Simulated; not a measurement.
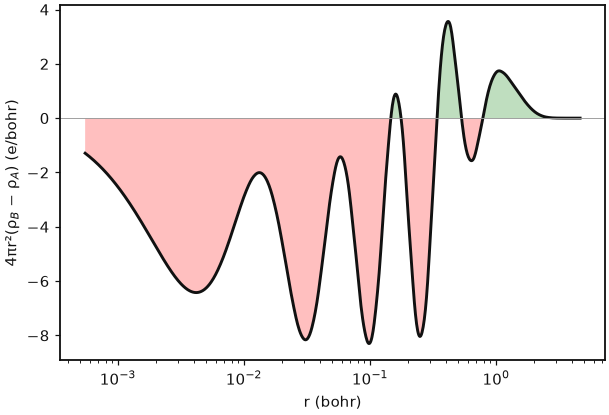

Two nuclei with the same 80 electrons, [Xe] 4f14 5d10 6s2, were computed: Np¹³⁺; Pa¹¹⁺. Theory: scalar-relativistic Kohn-Sham, LB94 model potential, spin-unpolarised, spherical densities, finite nucleus (computed with the in-house radial solver).

The plot shows the radial density of run B less that of run A; on the logarithmic r axis, areas aren't charges.

> Which run is A and which is B? Where does the charge move?

A is Np¹³⁺; B is Pa¹¹⁺. B holds 1.7 electrons more than A where the difference is positive (most at r = 0.42 bohr) and 1.7 electrons fewer where it is negative (most at r = 0.099 bohr), with no net change. The larger nuclear charge draws every shell in.

Time and hardware: of two timed runs behind this, the shorter took 11 s of wall time and the longer 16 s, on one thread (processor not recorded).
